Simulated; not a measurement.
# Dielectric response of BaO (110) films, part 2 of 5

How well do thin rocksalt BaO (110) films screen a perpendicular field?

Plane-wave DFT, PBE, built-in PAW (set soft_1); PAW set soft_1 (the session's first sound run).

So far. Step 2 (Relaxation, 10 atoms, units 5): The gap is 1.38 eV, with the valence edge 2.60 eV and the conduction edge 1.22 eV under the upper vacuum level.

## (3) Single point on the relaxed film, 10 atoms, units 5

The film was relaxed beforehand; a single point on the relaxed positions gives its levels and potential.

input.yaml

```yaml
crystal:
  lattice:
    - [3.91737157, 0.0, 0.0]
    - [0.0, 5.54, 0.0]
    - [0.0, 0.0, 25.8347431355]
  atoms:
    - { symbol: Ba, position: [0.5, 0.5, 0.3500074771] }
    - { symbol: O, position: [0.5, 0.0, 0.3574599321] }
    - { symbol: Ba, position: [0.0, 0.0, 0.4206300257] }
    - { symbol: O, position: [0.0, 0.5, 0.4161156345] }
    - { symbol: Ba, position: [0.5, 0.5, 0.4999999995] }
    - { symbol: O, position: [0.5, 0.0, 0.5000000002] }
    - { symbol: Ba, position: [0.0, 0.0, 0.5793699741] }
    - { symbol: O, position: [0.0, 0.5, 0.5838843654] }
    - { symbol: Ba, position: [0.5, 0.5, 0.649992523] }
    - { symbol: O, position: [0.5, 0.0, 0.6425400683] }
kpoints:
  mp_grid: { grid: [8, 6, 1] }
hamiltonian:
  xc: pbe
  pseudopotentials: { kind: paw, paw: { folder: soft_1 } }
scf:
  occupations: { method: fixed }
  convergence: { dr2_threshold: 1.0e-09 }
efield:
  axis: 3
  dipole_correction: true
  ramp_position: 0.97
  ramp_width: 0.06
output:
  eigenvalues: true
  write_potential: true
  write_density: true
  volumetric_format: npy
```

Launch:

```console
$ dft run input.yaml --threads 4 --pin off --max-ram 8192MiB --backend cpu --events-out ev --progress --plain --runs-dir out
```

Numbers of over 12 decimals in the logs are rounded to 6 here.

The log of the run:

```text
[...]
Crystal: 10 atoms, lattice volume = 560.672 Å³
Basis set: ecut = 420 eV, 10997 PW (Γ)
Bands: 50, of which v1, the nominal top of the filled ones, is band 40 counted from 1 (39 counted from 0)
Symmetry: 4 space group operations
k-points: 20 of 48
[...]
SCF iter   1: F=—  HF=-32613.551638 eV  |F-HF|=—  |Δ(HF+E_count)|=         —  Δρ=8.77e-2  dr2=6.26e1  ethr=3.10e-3  p=0.000 e·Å  D=1.32e-14 V/Å  ΔV_dip=-0.00 eV  dr2_dipole=4.03e-10  V_vac-E_F(+/−)=12.42/12.42 eV  ⟨swp⟩=7.2  Hψ=4621  notcnv=0  defer=151
[...]
SCF iter  15: F=-32596.408446 eV  HF=-32596.408446 eV  |F-HF|=7.28e-12  |Δ(HF+E_count)|=  6.51e-10  Δρ=1.29e-7  dr2=5.23e-11  ethr=1.25e-12  p=0.000 e·Å  D=7.59e-9 V/Å  ΔV_dip=-0.00 eV  dr2_dipole=3.38e-14  V_vac-E_F(+/−)=2.60/2.60 eV  ⟨swp⟩=2.0  Hψ=1880  notcnv=0
SCF 1 converged in 15 iterations: F = -32596.408446 eV  dr2 = 5.23e-11
[...]
SCF converged after 15 iterations
[...]
Free energy (F): -32596.408446 eV
[...]
Internal energy: -32596.408446 eV  (E = F + TS)
E sigma→0 (E₀):  -32596.408446 eV
Fermi energy:    1.812147 eV
Dipole field:    D = -0.000000 V/Å  (p = -0.000000 e·Å, saw-weighted, corrected)
Work function:   Φ+ = 2.5965 eV   Φ− = 2.5965 eV
[...]
--- Band table (eV; the first three rows and the last of 20) ---
  k-point 0: bands = [... 36 lower, 1.3759, 1.4737, 1.5127, 1.7204, 3.1911, 3.3280, 3.5772, 4.4474, ... 6 higher]
  k-point 1: bands = [... 36 lower, 1.2369, 1.2970, 1.4041, 1.6956, 3.3142, 3.4398, 3.6336, 4.5807, ... 6 higher]
  k-point 2: bands = [... 36 lower, 0.8221, 1.2442, 1.3222, 1.6473, 3.6016, 3.7221, 3.7533, 4.7646, ... 6 higher]
  k-point 19: bands = [... 36 lower, 1.1701, 1.4238, 1.5918, 1.6870, 4.9476, 5.0094, 5.3876, 5.5920, ... 6 higher]
```

Wall time 25 s (4 threads of Arm Neoverse V2, shared host); peak memory 1.3 GiB; 94 s of CPU time.

Reading the cycles: dr2 is the Hartree energy of the density residual (eV), the measure of convergence; HF is the Harris–Foulkes estimate of the energy, which meets the free energy F at convergence.

Numbers from this step:

* gap on the k-mesh: 1.379 eV
* dipole along the normal: -4.34e-7 e·Å
* ionisation energy, upper face: 2.597 eV
* electron affinity, upper face: 1.218 eV

Running mean over 1.959 Å of the planar mean; the ramp of the sawtooth is left out. The electron's electrostatic potential energy less the highest filled level by z:

```tsv
z (Å)	electron's electrostatic potential energy less the highest filled level (eV)
4	2.60
6	2.57
8	-0.488
10	-5.71
12	-4.27
14	-4.22
16	-5.66
18	0.319
20	2.58
22	2.60
```

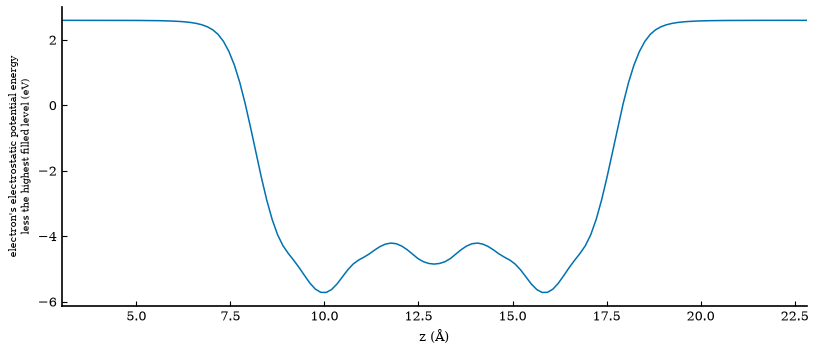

Electron's electrostatic potential energy less the highest filled level, plotted against z.

The gap is 1.38 eV, with the valence edge 2.60 eV and the conduction edge 1.22 eV under the upper vacuum level.

## (4) Atoms held, 10 atoms, units 5, field 0.05 V/Å

A sawtooth potential applies the field, turning back in the middle of the vacuum. With the dipole correction the typed value is the field outside the slab. The induced dipole is small, so the SCF threshold is tight.

Changes to input.yaml since step 3:

```diff
@@ -23,3 +23,3 @@
   occupations: { method: fixed }
-  convergence: { dr2_threshold: 1.0e-09 }
+  convergence: { dr2_threshold: 1.0e-10 }
 efield:
@@ -29,4 +29,4 @@
   ramp_width: 0.06
+  amplitude: 0.05
 output:
-  eigenvalues: true
   write_potential: true
```

The log of the run:

```text
[...]
Crystal: 10 atoms, lattice volume = 560.672 Å³
Basis set: ecut = 420 eV, 10997 PW (Γ)
Bands: 50, of which v1, the nominal top of the filled ones, is band 40 counted from 1 (39 counted from 0)
Symmetry: 4 space group operations
k-points: 20 of 48
[...]
SCF iter   1: F=—  HF=-32613.553143 eV  |F-HF|=—  |Δ(HF+E_count)|=         —  Δρ=8.77e-2  dr2=6.26e1  ethr=3.10e-3  p=0.068 e·Å  D=2.19e-2 V/Å  ΔV_dip=-0.57 eV  dr2_dipole=6.76e-4  V_vac-E_F(+/−)=12.71/12.09 eV  ⟨swp⟩=7.4  Hψ=4437  notcnv=0  defer=153
[...]
SCF iter  16: F=-32596.409746 eV  HF=-32596.409746 eV  |F-HF|=1.09e-10  |Δ(HF+E_count)|=  1.93e-10  Δρ=1.31e-7  dr2=6.59e-11  ethr=1.00e-12  p=0.052 e·Å  D=1.68e-2 V/Å  ΔV_dip=-0.43 eV  dr2_dipole=6.33e-13  V_vac-E_F(+/−)=2.95/2.20 eV  ⟨swp⟩=19.9  Hψ=5023  notcnv=0
SCF 1 converged in 16 iterations: F = -32596.409746 eV  dr2 = 6.59e-11
[...]
SCF converged after 16 iterations
[...]
Free energy (F): -32596.409746 eV
[...]
Internal energy: -32596.409746 eV  (E = F + TS)
E sigma→0 (E₀):  -32596.409746 eV
Fermi energy:    1.816494 eV
Dipole field:    D = 0.016789 V/Å  (p = 0.052019 e·Å, saw-weighted, corrected)
Work function:   not extracted (applied field tilts the vacuum); planar V_es + V_field profile in the machine report
[...]
--- Band table (eV; the first three rows and the last of 20) ---
  k-point 0: bands = [... 36 lower, 1.3771, 1.4528, 1.5342, 1.7225, 3.1292, 3.3842, 3.5765, 4.3649, ... 6 higher]
  k-point 1: bands = [... 36 lower, 1.2425, 1.2947, 1.4073, 1.6977, 3.2500, 3.4978, 3.6334, 4.4926, ... 6 higher]
  k-point 2: bands = [... 36 lower, 0.8234, 1.2420, 1.3235, 1.6493, 3.5427, 3.7378, 3.7910, 4.7365, ... 6 higher]
  k-point 19: bands = [... 36 lower, 1.1676, 1.4187, 1.5940, 1.6917, 4.9035, 5.0524, 5.3810, 5.5925, ... 6 higher]
```

It took 25 s on 4 threads; peak memory 1.2 GiB; 96 s of CPU time.

This step gave:

```
gap on the k-mesh       : 1.313 eV
dipole along the normal : 0.05202 e·Å
```

The dipole is 0.0520 e·Å, and the gap on the mesh 1.313 eV.

## (5) Single point, 10 atoms, units 5, field -0.05 V/Å

Changes to input.yaml since step 4:

```diff
@@ -29,3 +29,3 @@
   ramp_width: 0.06
-  amplitude: 0.05
+  amplitude: -0.05
 output:
```

The log of the run:

```text
[...]
Crystal: 10 atoms, lattice volume = 560.672 Å³
Basis set: ecut = 420 eV, 10997 PW (Γ)
Bands: 50, of which v1, the nominal top of the filled ones, is band 40 counted from 1 (39 counted from 0)
Symmetry: 4 space group operations
k-points: 20 of 48
[...]
k-point 0: bands = [... 36 lower, 1.3771, 1.4528, 1.5342, 1.7225, 3.1292, 3.3842, 3.5765, 4.3649, ... 6 higher]
  k-point 1: bands = [... 36 lower, 1.2425, 1.2947, 1.4073, 1.6977, 3.2500, 3.4978, 3.6334, 4.4926, ... 6 higher]
  k-point 2: bands = [... 36 lower, 0.8234, 1.2420, 1.3235, 1.6493, 3.5427, 3.7378, 3.7910, 4.7365, ... 6 higher]
  k-point 19: bands = [... 36 lower, 1.1676, 1.4187, 1.5940, 1.6917, 4.9035, 5.0524, 5.3810, 5.5925, ... 6 higher]
[key lines of the parts left out:]
SCF converged after 16 iterations
Free energy (F): -32596.409746 eV
Fermi energy:    1.816494 eV
Dipole field:    D = -0.016789 V/Å  (p = -0.052019 e·Å, saw-weighted, corrected)
```

Run time: 24 s. Hardware: 4 threads; peak memory 1.2 GiB.

The dipole is -0.0520 e·Å, and the gap on the mesh 1.313 eV.

## (6) Response with the atoms held, 10 atoms, units 5

This step: plane-wave DFT, PBE, built-in PAW (set soft_1); response to a field along the normal, atoms held; PAW set soft_1.

The two fields give this film's response with the atoms held: the electronic part.

This step gave:

```yaml
equivalent_conductor_thickness_p_eps_0ae: 8.675 Å
distance_between_the_outer_atoms: 7.750 Å
thickness: 9.793 Å
```

Local field over the applied field, running mean. From the potentials at -0.05 and 0.05 V/Å; running mean over 1.959 Å, taken twice. Local field over applied field against z:

```tsv
z (Å)	local field over applied field
5	0.983
6	0.928
7	0.759
8	0.467
9	0.223
10	0.159
11	0.211
12	0.250
13	0.254
14	0.247
15	0.201
16	0.158
17	0.251
18	0.518
19	0.797
20	0.943
21	0.986
```

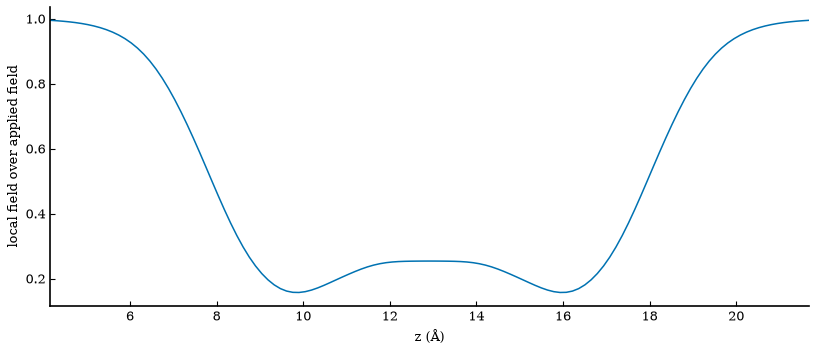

Local field over applied field, plotted against z.

The induced electron density oscillates, so the rows of the table below give means over windows of 1 Å about each position, cut where the curve ends. Its maxima inside the range that stand out by 2 % of the span (Å: e/Å³ per V/Å): 8.0: 0.00305, 9.3: 8.8e-4, 10.2: -2.3e-4, 10.9: -3.7e-4, 12.2: 0.00111, 13.1: 8.1e-5, 14.4: 0.00103, 15.2: 7.2e-4, 16.1: 4.3e-4, 16.9: 6.5e-5. Its minima: 8.9: -6.5e-5, 9.8: -4.3e-4, 10.6: -7.2e-4, 11.5: -0.00103, 12.8: -8.1e-5, 13.6: -0.00111, 14.9: 3.7e-4, 15.6: 2.3e-4, 16.5: -8.8e-4, 17.8: -0.00305.

Electrons, planar mean, per unit field. Induced electron density against z; means over each step:

```tsv
z (Å)	induced electron density (e/Å³ per V/Å)
5	8.4e-5
6	3.5e-4
7	0.00128
8	0.00263
9	5.8e-4
10	-3.0e-4
11	-6.7e-4
12	3.0e-4
13	-1.4e-4
14	-1.3e-6
15	5.8e-4
16	1.3e-4
17	-8.4e-4
18	-0.00261
19	-0.00104
20	-2.8e-4
21	-6.6e-5
```

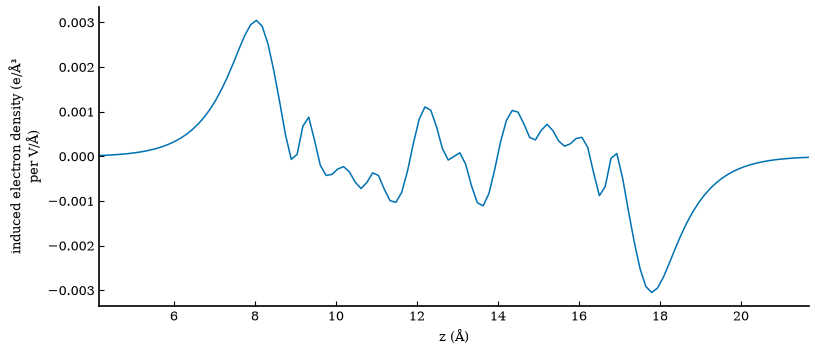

Induced electron density, plotted against z.

By hand: between -0.05 and 0.05 V/Å the dipole changes by 0.1040 e·Å, a slope of 1.040 e·Å²/V. A perfect conductor of thickness t has p = ε₀AEt, so t = 180.95 × 1.040 / 21.702 = 8.67 Å (e/ε₀ = 180.95 V·Å, A in Å²).

The induced dipole is that of a conductor 8.67 Å thick.

## (7) Field on, atoms free, 10 atoms, field 0.05 V/Å

This step: plane-wave DFT, PBE, built-in PAW (set soft_1); PAW set soft_1.

Now the atoms may follow the field. A weak field makes forces of meV/Å to tens of meV/Å, so the force tolerance is set well below the usual one.

Changes to input.yaml since step 5:

```diff
@@ -29,3 +29,6 @@
   ramp_width: 0.06
-  amplitude: -0.05
+  amplitude: 0.05
+relax:
+  f_tol: 0.0006
+  max_steps: 70
 output:
```

The log of the run:

```text
[...]
Crystal: 10 atoms, lattice volume = 560.672 Å³
Basis set: ecut = 420 eV, 10997 PW (Γ), exchange–correlation on 54×80×360 points (8 copies of the dense FFT grid, shifted against one another)
Bands: 50, of which v1, the nominal top of the filled ones, is band 40 counted from 1 (39 counted from 0)
Symmetry: 4 space group operations
k-points: 20 of 48
[...]
SCF iter   1: F=—  HF=-32613.552533 eV  |F-HF|=—  |Δ(HF+E_count)|=         —  Δρ=8.77e-2  dr2=6.26e1  ethr=3.10e-3  p=0.068 e·Å  D=2.19e-2 V/Å  ΔV_dip=-0.57 eV  dr2_dipole=6.76e-4  V_vac-E_F(+/−)=12.71/12.09 eV  ⟨swp⟩=7.4  Hψ=4437  notcnv=0  defer=153
[...]
SCF iter  16: F=-32596.409706 eV  HF=-32596.409706 eV  |F-HF|=3.64e-11  |Δ(HF+E_count)|=  1.46e-10  Δρ=1.21e-7  dr2=5.70e-11  ethr=1.00e-12  p=0.052 e·Å  D=1.68e-2 V/Å  ΔV_dip=-0.43 eV  dr2_dipole=2.29e-13  V_vac-E_F(+/−)=2.95/2.20 eV  ⟨swp⟩=7.2  Hψ=5112  notcnv=0
SCF 1 converged in 16 iterations: F = -32596.409706 eV  dr2 = 5.70e-11
[...]
relax step   1: F+E_penalty+E_count = -32596.40970634 eV  Δ(F+E_penalty+E_count) = +0.000e0 eV  max|allowed force component| = 3.315e-2 eV/Å  Δτ_max = 0.0000 Å  (16 SCF iters, accepted)
[...]
SCF iter  11: F=-32596.399503 eV  HF=-32596.399503 eV  |F-HF|=5.82e-11  |Δ(HF+E_count)|=  7.09e-10  Δρ=1.10e-7  dr2=4.90e-11  ethr=1.00e-12  p=0.134 e·Å  D=4.32e-2 V/Å  ΔV_dip=-1.12 eV  dr2_dipole=7.21e-13  V_vac-E_F(+/−)=2.54/2.47 eV  ⟨swp⟩=6.7  Hψ=5047  notcnv=0
SCF 2 converged in 11 iterations: F = -32596.399503 eV  dr2 = 4.90e-11
relax step   2: F+E_penalty+E_count = -32596.39950311 eV  Δ(F+E_penalty+E_count) = +1.020e-2 eV  max|allowed force component| = 2.344e-1 eV/Å  Δτ_max = 0.0373 Å  (11 SCF iters, rejected (line search))
SCF iter   1: F=—  HF=-32596.417307 eV  |F-HF|=—  |Δ(HF+E_count)|=         —  Δρ=1.04e-3  dr2=2.25e-2  ethr=3.00e-4  p=0.134 e·Å  D=4.32e-2 V/Å  ΔV_dip=-1.12 eV  dr2_dipole=1.05e-2  V_vac-E_F(+/−)=2.53/2.47 eV  ⟨swp⟩=4.2  Hψ=1908  notcnv=0  defer=158
[...]
SCF iter  11: F=-32596.410024 eV  HF=-32596.410024 eV  |F-HF|=5.09e-11  |Δ(HF+E_count)|=  5.06e-10  Δρ=1.09e-7  dr2=4.81e-11  ethr=1.00e-12  p=0.064 e·Å  D=2.08e-2 V/Å  ΔV_dip=-0.54 eV  dr2_dipole=3.12e-13  V_vac-E_F(+/−)=2.90/2.26 eV  ⟨swp⟩=6.7  Hψ=4993  notcnv=0
SCF 3 converged in 11 iterations: F = -32596.410024 eV  dr2 = 4.81e-11
relax step   3: F+E_penalty+E_count = -32596.41002363 eV  Δ(F+E_penalty+E_count) = -3.173e-4 eV  max|allowed force component| = 4.719e-3 eV/Å  Δτ_max = 0.0047 Å  (11 SCF iters, accepted)
[...]
relax step   4: F+E_penalty+E_count = -32596.41002667 eV  Δ(F+E_penalty+E_count) = -3.043e-6 eV  max|allowed force component| = 1.678e-3 eV/Å  Δτ_max = 0.0005 Å  (7 SCF iters, accepted)
[...]
relax step   5: F+E_penalty+E_count = -32596.41002735 eV  Δ(F+E_penalty+E_count) = -6.816e-7 eV  max|allowed force component| = 8.466e-4 eV/Å  Δτ_max = 0.0002 Å  (6 SCF iters, accepted)
SCF iter   1: F=—  HF=-32596.410028 eV  |F-HF|=—  |Δ(HF+E_count)|=         —  Δρ=4.93e-6  dr2=3.09e-7  ethr=2.28e-9  p=0.065 e·Å  D=2.09e-2 V/Å  ΔV_dip=-0.54 eV  dr2_dipole=2.26e-9  V_vac-E_F(+/−)=2.90/2.26 eV  ⟨swp⟩=2.0  Hψ=1620  notcnv=0  defer=86
[...]
SCF iter   6: F=-32596.410028 eV  HF=-32596.410028 eV  |F-HF|=1.46e-11  |Δ(HF+E_count)|=  8.37e-11  Δρ=1.11e-7  dr2=5.78e-11  ethr=1.00e-12  p=0.065 e·Å  D=2.09e-2 V/Å  ΔV_dip=-0.54 eV  dr2_dipole=6.29e-14  V_vac-E_F(+/−)=2.90/2.26 eV  ⟨swp⟩=6.2  Hψ=4941  notcnv=0
SCF 6 converged in 6 iterations: F = -32596.410028 eV  dr2 = 5.78e-11
relax step   6: F+E_penalty+E_count = -32596.41002754 eV  Δ(F+E_penalty+E_count) = -1.867e-7 eV  max|allowed force component| = 4.896e-4 eV/Å  Δτ_max = 0.0001 Å  (6 SCF iters, accepted)
NSCF: frozen V_eff on 20 k-points
[...]
SCF converged after 6 iterations
[...]
Free energy (F): -32596.410028 eV
[...]
Internal energy: -32596.410028 eV  (E = F + TS)
E sigma→0 (E₀):  -32596.410028 eV
Fermi energy:    1.811993 eV
Dipole field:    D = 0.020931 V/Å  (p = 0.064853 e·Å, saw-weighted, corrected)
Work function:   not extracted (applied field tilts the vacuum); planar V_es + V_field profile in the machine report
[...]
--- Forces (eV/Å), atoms counted from 1 ---
  atom   1  Ba     0.00000000    -0.00000000    -0.00013276
  atom   2  O      0.00000000     0.00000000     0.00002750
  atom   3  Ba     0.00000000    -0.00000000    -0.00009095
  atom   4  O      0.00000000     0.00000000     0.00048938
  atom   5  Ba     0.00000000    -0.00000000    -0.00016017
  atom   6  O      0.00000000    -0.00000000    -0.00021532
  atom   7  Ba     0.00000000    -0.00000000    -0.00016600
  atom   8  O      0.00000000     0.00000000     0.00048049
  atom   9  Ba     0.00000000    -0.00000000    -0.00024075
  atom  10  O      0.00000000     0.00000000     0.00000630
  max |Σ_I F_I| component: 2.28e-6 eV/Å
--- Band table (eV; the first three rows and the last of 20) ---
  k-point 0: bands = [... 36 lower, 1.3756, 1.4734, 1.5126, 1.7202, 3.1682, 3.3478, 3.5768, 4.3980, ... 6 higher]
  k-point 1: bands = [... 36 lower, 1.2367, 1.2969, 1.4038, 1.6954, 3.2902, 3.4609, 3.6332, 4.5273, ... 6 higher]
  k-point 2: bands = [... 36 lower, 0.8221, 1.2442, 1.3219, 1.6470, 3.5810, 3.7344, 3.7592, 4.7542, ... 6 higher]
  k-point 19: bands = [... 36 lower, 1.1700, 1.4235, 1.5916, 1.6870, 4.9409, 5.0174, 5.3874, 5.5918, ... 6 higher]
--- Relaxed structure (6 steps of the walk, 5 accepted, 0 SCFs on fresh bases) ---
  F+E_penalty+E_count = -32596.41002754 eV   max|allowed force component| = 4.896e-4 eV/Å
  atoms:
    - { symbol: Ba, position: [0.500000, 0.500000, 0.350124] }
    - { symbol: O, position: [0.500000, 0, 0.357305] }
    - { symbol: Ba, position: [0.0, 0, 0.420623] }
    - { symbol: O, position: [0.0, 0.500000, 0.416128] }
    - { symbol: Ba, position: [0.500000, 0.500000, 0.500155] }
    - { symbol: O, position: [0.500000, 0, 0.499828] }
    - { symbol: Ba, position: [0.0, 0, 0.579377] }
    - { symbol: O, position: [0.0, 0.500000, 0.583922] }
    - { symbol: Ba, position: [0.500000, 0.500000, 0.650134] }
    - { symbol: O, position: [0.500000, 0, 0.642403] }
```

The job ended after 71 s (4 threads; peak memory 1.1 GiB; 4.7 min of CPU time).

Hardly anything moved in the relaxation; the energy changed by under 0.2 meV an atom.

This step gave:

- gap on the k-mesh: 1.356 eV
- dipole along the normal: 0.06485 e·Å

The relaxation took 6 steps and lowered the energy by 3.2e-4 eV; the largest force on the free atoms ends at 4.9e-4 eV/Å.

The dipole is 0.0649 e·Å, and the gap on the mesh 1.356 eV.

## (8) Relaxing in the field, 10 atoms, field -0.05 V/Å

The opposite sign, again from the field-free geometry; the difference of the two cancels what relaxes without a field.

Changes to input.yaml since step 7:

```diff
@@ -29,3 +29,3 @@
   ramp_width: 0.06
-  amplitude: 0.05
+  amplitude: -0.05
 relax:
```

The log of the run:

```text
[...]
Crystal: 10 atoms, lattice volume = 560.672 Å³
Basis set: ecut = 420 eV, 10997 PW (Γ), exchange–correlation on 54×80×360 points (8 copies of the dense FFT grid, shifted against one another)
Bands: 50, of which v1, the nominal top of the filled ones, is band 40 counted from 1 (39 counted from 0)
Symmetry: 4 space group operations
k-points: 20 of 48
[...]
- { symbol: O, position: [0.500000, 0, 0.357597] }
    - { symbol: Ba, position: [0.0, 0, 0.420623] }
    - { symbol: O, position: [0.0, 0.500000, 0.416078] }
    - { symbol: Ba, position: [0.500000, 0.500000, 0.499845] }
    - { symbol: O, position: [0.500000, 0, 0.500172] }
    - { symbol: Ba, position: [0.0, 0, 0.579377] }
    - { symbol: O, position: [0.0, 0.500000, 0.583872] }
    - { symbol: Ba, position: [0.500000, 0.500000, 0.649876] }
    - { symbol: O, position: [0.500000, 0, 0.642695] }
[key lines of the parts left out:]
SCF converged after 6 iterations
Free energy (F): -32596.410028 eV
Fermi energy:    1.811993 eV
Dipole field:    D = -0.020931 V/Å  (p = -0.064853 e·Å, saw-weighted, corrected)
```

Elapsed: 72 s, on 4 threads; peak memory 1.1 GiB.

No atom moved by 0.005 Å in the relaxation.

The relaxation took 6 steps and lowered the energy by 3.2e-4 eV; the largest force on the free atoms ends at 4.9e-4 eV/Å.

The dipole is -0.0649 e·Å, and the gap on the mesh 1.356 eV.

## (9) Response with the atoms relaxed, 10 atoms, units 5

This step: plane-wave DFT, PBE, built-in PAW (set soft_1); response to a field along the normal, atoms relaxed; PAW set soft_1.

The two relaxed runs give the static response.

Numbers from this step:

* equivalent conductor thickness p/(ε₀AE): 10.81 Å
* distance between the outer atoms: 7.751 Å

Local field over the applied field, running mean. From the potentials at -0.05 and 0.05 V/Å; running mean over 1.959 Å, taken twice. The local field over applied field by z:

```tsv
z (Å)	local field over applied field
6	0.951
8	0.287
10	0.0121
12	-0.0159
14	0.0763
16	-0.0575
18	0.390
20	0.957
```

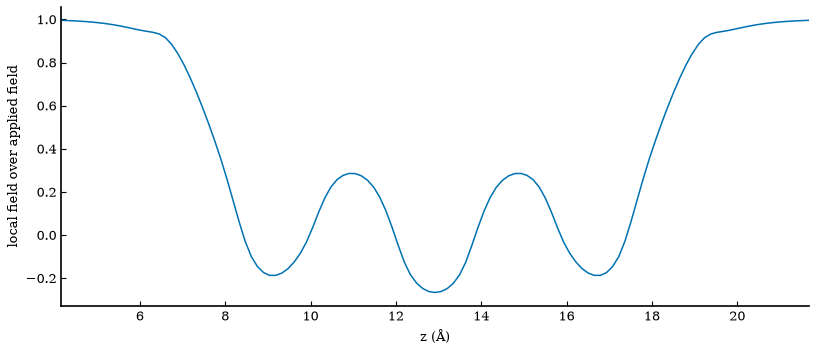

Local field over applied field against z.

The induced dipole is that of a conductor 10.81 Å thick.

(Part 2 of 5 ends here.)

[Logs are printed without paths, hosts, clocks, repeated set-up lines and the standing remarks that a program may print on its own settings, such as how far it seeks lower states.]

[Hosts, paths, dates, database ids (printed as entryN), source tags and the programs' standing remarks are cut or masked in the printed files.]

[Maps of the electrostatic potential energy from the program leave out the sawtooth potential of an applied field or a dipole correction, so their vacuum need not be flat; planar profiles and work functions include it.]
